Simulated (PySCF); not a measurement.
```xyz
22

C    -2.2589   -1.3018    0.6960
N    -1.9347   -0.2143   -0.2004
C    -2.9512    0.8173   -0.1721
C    -0.6205    0.3241    0.0694
P     0.6964   -0.9415   -0.3259
C     2.0724    0.2446   -0.6162
C     3.4845   -0.2677   -0.6019
C     2.9869    0.5589    0.5358
H    -1.5048   -2.0823    0.5859
H    -2.2869   -0.9861    1.7509
H    -3.2307   -1.7119    0.4251
H    -3.0509    1.2893    0.8185
H    -3.9091    0.3764   -0.4456
H    -2.7054    1.5876   -0.9022
H    -0.4623    1.2039   -0.5637
H    -0.4972    0.6369    1.1253
H     0.3273   -1.0519   -1.6724
H     1.8495    1.0556   -1.3037
H     3.6418   -1.3223   -0.4315
H     4.1897    0.1721   -1.2913
H     3.3482    1.5713    0.6408
H     2.8054    0.0609    1.4775
```

Geometry: GFN2-xTB.

All numbers below come from PySCF, PBE0/pcSseg-1, SCF density, gas phase, non-relativistic.

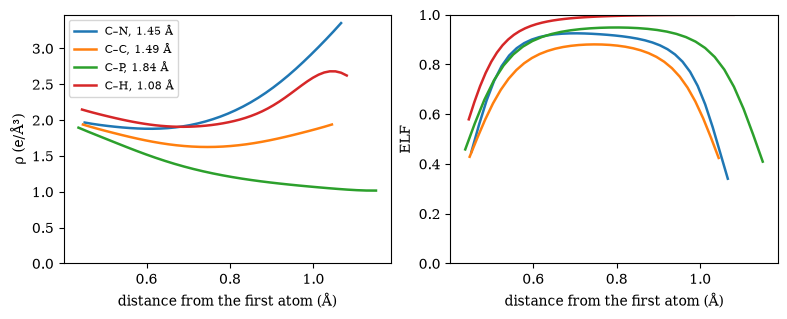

C₆H₁₄NP (SMILES CN(C)CPC1CC1). Total electron density and ELF along straight lines between neighbouring atoms. The curves leave out the atomic cores.

### What can be read from the curves?

C–N (1.45 Å): ρ at the midpoint is about 2 e/Å³; the ELF peaks at about 0.95 between the atoms: a covalent bond.
C–C (1.49 Å): ρ at the midpoint is about 1.6 e/Å³; the ELF peaks at about 0.90 between the atoms: a covalent bond.
C–P (1.84 Å): the density is about 1.1 e/Å³ at the midpoint; the ELF peaks at about 0.95 between the atoms: localised, covalent bonding.
C–H (1.08 Å): the density is about 2 e/Å³ at the midpoint; the ELF climbs to about 1 towards the hydrogen, as it does in any bond to H (a covalent bond by its length).

Cost: the PBE0/pcSseg-1 NMR shielding run behind this (22 atoms in its input) took 84 s of wall time on one thread of Intel Xeon Platinum 8259CL, with a peak memory of 0.95 GiB. The host was shared with other jobs.
